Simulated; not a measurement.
# HgSe seen along its three axes

HgSe, hexagonal, space group P6₃/mmc (No. 194), with a = 4.583 Å and c = 6.693 Å. The picture shows the structure after relaxing cell and atoms with PBE.

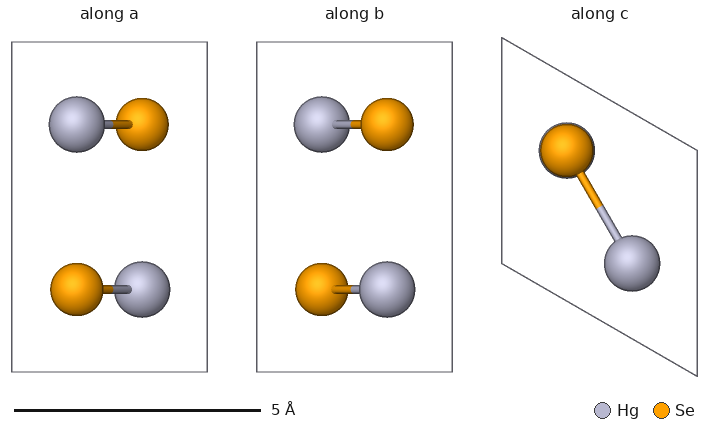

Down c the outline of the cell is a rhombus with angles of 60° and 120°, 4.58 Å on a side. The other two views show the cell's height c = 6.69 Å.

Atoms that lie behind one another merge in such a view: the 4 balls drawn show at 4 places down a, 4 places down b and 2 places down c.

The structure was constructed for the calculation and doesn't come from an experiment.

Measured cost: 12 s on 4 threads of Arm Neoverse V2, shared host (cell relaxation, PBE, HgSe, 4 atoms, k-mesh 12×12×6, cutoff 420 eV).
